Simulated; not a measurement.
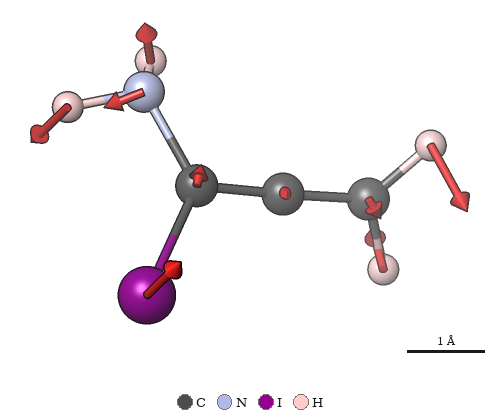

This is a relaxation of C₃H₄IN. The starting structure is drawn; red arrows show the displacements, 3 times their true length. The two geometries are superimposed by the best rigid fit.

The picture is a ball-and-stick view, seen at a tilt.

The run prepares an end point of a later path (hydrogen shift) calculation, from a guessed geometry.

Method: RKS PBE0-D4/def2-SVP.

Input
```yaml
crystal:
  periodic: [false, false, false]
  atoms:
    - { symbol: C, position_ang: [0.4757, 1.6959, -0.5077] }
    - { symbol: C, position_ang: [0.0429, 0.5072, -0.3507] }
    - { symbol: C, position_ang: [-0.3561, -0.7196, -0.1869] }
    - { symbol: "N", position_ang: [0.2806, -1.4443, 0.8463] }
    - { symbol: I, position_ang: [-1.6947, -1.5703, -1.4064] }
    - { symbol: H, position_ang: [-0.2978, 2.562, -0.5371] }
    - { symbol: H, position_ang: [1.5008, 1.9788, -0.6687] }
    - { symbol: H, position_ang: [-0.3748, -2.1931, 1.1204] }
    - { symbol: H, position_ang: [0.5118, -0.8631, 1.6738] }
basis:
  gaussian: { orbitals: def2-SVP }
hamiltonian:
  xc: pbe0
  dispersion: d4
relax:
  f_tol: 0.02
  max_steps: 50
```

Run as
```bash
dft run input.yaml --threads 2 --pin off --max-ram 3072MiB --backend cpu --events-out ev --progress --plain --runs-dir out
```

**Describe the change and its energy.**

Over 8 accepted moves (9 points after the start) the energy falls by 82.0 kJ/mol. The largest force component goes from 3.6 to 0.019 eV/Å. The line search rejected the trial step at point 8 of the run. The largest move after the best rigid fit is that of H7, 0.39 Å. By element the largest moves are H 0.39 Å, I 0.32 Å, N 0.19 Å, C 0.11 Å. Among the contacts that change: C3–I5 2.001 → 2.129 Å, C1–H6 1.162 → 1.097 Å, C1–C2 1.275 → 1.311 Å, C3–N4 1.414 → 1.386 Å. Bond angles that change, for instance: C2–C3–N4 115.9° → 128.8°, N4–C3–I5 121.9° → 113.2°, C3–N4–H8 106.3° → 114.0°. Groups turn about C3–N4 by about 25°. The run took 31 s on 2 threads of Intel(R) Xeon(R) Platinum 8488C (Sapphire Rapids), on a shared host, peak memory 0.26 GiB.
